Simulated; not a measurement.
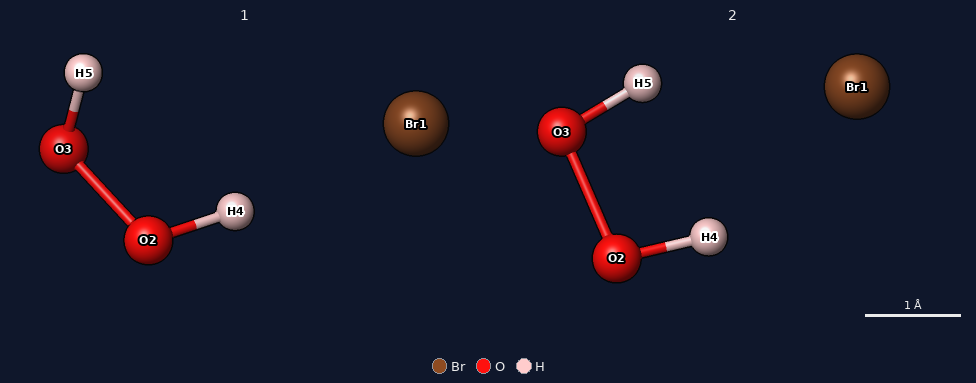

Two geometries of H2O2Br (charge −1), drawn at one scale. One is the start of a relaxation, the other its converged end. The picture is a ball-and-stick view, seen face on.

These are results of RKS PBE/def2-SVP, not measurements. Set-up: no spin polarisation; force threshold 0.02 eV/Å; at most 40 steps.

Q: Which geometry has the lower energy?

A: Structure 2 is the relaxed one. The run prepares the start of a later molecular dynamics calculation, from a guessed geometry. After 7 geometry steps the energy has fallen by 28.9 kJ/mol. Largest force component: 0.99 eV/Å at the start, 0.0089 eV/Å at the end. The atom that moves furthest after the best rigid fit is H5 (0.86 Å). By element the largest moves are H 0.86 Å, Br 0.64 Å, O 0.35 Å. Near-neighbour distances that change, for instance: Br1–H5 3.618 → 2.272 Å, Br1–H4 2.167 → 2.272 Å, O2–O3 1.415 → 1.467 Å, O3–H5 0.968 → 1.006 Å. Bond angles that change, for instance: O3–O2–H4 104.7° → 98.8°, O2–O3–H5 103.6° → 98.8°. Among other motions, groups turn about O2–O3 by about 70°.

Limits of the set-up: the basis has no diffuse functions, which an anion needs.

Timing: the PBE/def2-SVP relaxation behind this (5 atoms in its input) took 9.2 s of wall time on one thread of Intel Xeon at 2.7 GHz, with a peak memory of 0.11 GiB. Command: `dft run input.yaml --threads 1 --pin off --max-ram 2048MiB --backend cpu --events-out ev --progress --plain --runs-dir out`. The host was shared, so the time is rough. The program was a development build.
